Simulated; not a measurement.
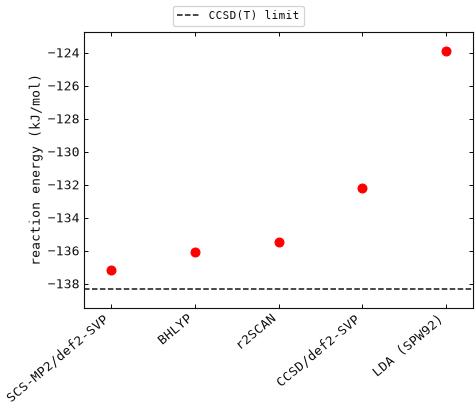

Electronic reaction energy of BPH₂OF₂ (FB(F)OP) + Si₂H₅Cl ([SiH3][SiH2]Cl) → SiPH₄Cl (P[SiH2]Cl) + BSiH₃OF₂ (FB(F)O[SiH3]) (SMILES in brackets) at several levels (functionals in def2-TZVPP unless a basis is named), isolated molecules at PBE0-D4 triple-zeta geometries, minima by their frequencies, no zero-point or thermal terms. The line is frozen-core CCSD(T) at the basis limit (MP2 extrapolated from triple and quadruple zeta, plus CCSD(T) less MP2 in a smaller set). The distance of SCS-MP2/def2-SVP and CCSD/def2-SVP to the limit includes basis error.

> What range do the values span, the line included?

From −138.3 kJ/mol (CCSD(T) limit) to −123.9 kJ/mol (LDA (SPW92)).

> Which level comes closest to the line (CCSD(T) limit), and which misses most?

Closest SCS-MP2/def2-SVP (−137.2 kJ/mol), against −138.3 kJ/mol; farthest LDA (SPW92) (−123.9 kJ/mol).

Known limits of this run: one conformer of each flexible molecule.
